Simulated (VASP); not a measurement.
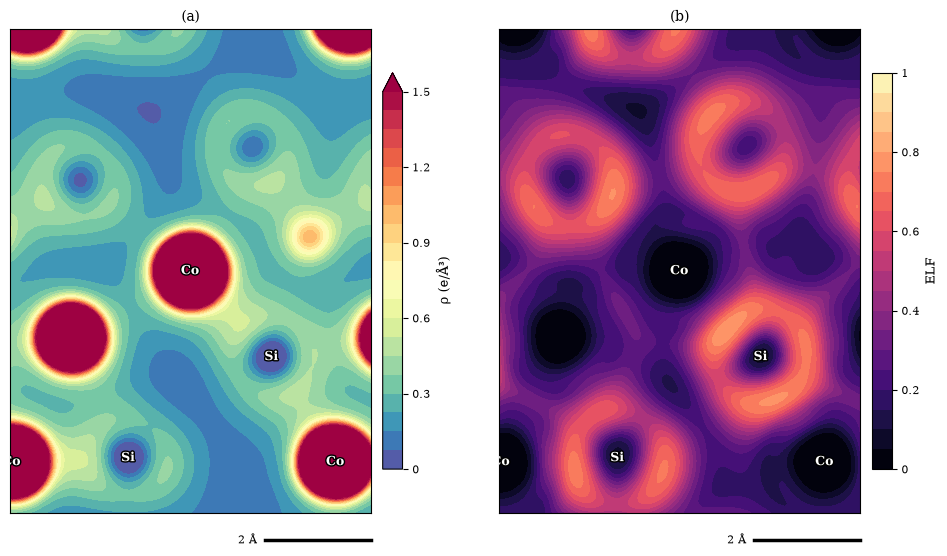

*Co5Si3 (amorphous cell). (a) valence electron density; (b) electron localisation function on the (11̄0) plane of the calculation cell.*

Not relaxed (largest force 2.0 eV/Å); computed pressure about −17 GPa in this cell.

All numbers below come from VASP 6.6.1, Kohn-Sham DFT of a periodic cell, PBE, VASP PAW PBE potentials, recommended.

```
CELL_PARAMETERS angstrom
6.03385 0.01324 0.00895
0.01324 5.86667 0.12947
0.00895 0.12947 6.11427
ATOMIC_POSITIONS crystal
Co 0.52744 0.74186 0.89105
Co 0.70670 0.90654 0.26633
Co 0.51152 0.19880 0.82781
Co 0.20732 0.51173 0.66907
Co 0.34037 0.71696 0.27213
Co 0.63017 0.37991 0.18876
Co 0.03322 0.24000 0.34430
Co 0.19609 0.95895 0.65569
Co 0.91627 0.13894 0.94937
Co 0.61772 0.55179 0.55255
Si 0.86494 0.54823 0.84009
Si 0.26092 0.42111 0.03161
Si 0.22558 0.94714 0.01545
Si 0.94280 0.61893 0.36827
Si 0.42727 0.19969 0.44703
Si 0.78274 0.90484 0.64658
```

### Describe what can be read from this map.

The section cuts through Co and Si sites. Atoms just off the plane (Co, 0.3 Å away and Si, 0.3 Å away) can leave unmarked features too. Co–Si (2.23 Å): ρ is about 0.55 e/Å³ halfway; the ELF peaks at about 0.80 in the valence shell of Si, 0.8 Å from its nucleus, and is about 0.60 at the midpoint. Co–Si (2.33 Å): ρ at the midpoint is about 0.47 e/Å³; the ELF peaks at about 0.75 in the valence shell of Si, 0.8 Å from its nucleus, and is about 0.55 at the midpoint. Between the atoms the lowest density in this plane is 0.07 e/Å³.

The PBE single point behind this (16 atoms in its input) took 58 s of wall time on one MPI rank of Intel Xeon Platinum 8488C (Sapphire Rapids). The command was `mpirun -np 1 vasp_std > vasp.out`. The host was shared with other jobs.
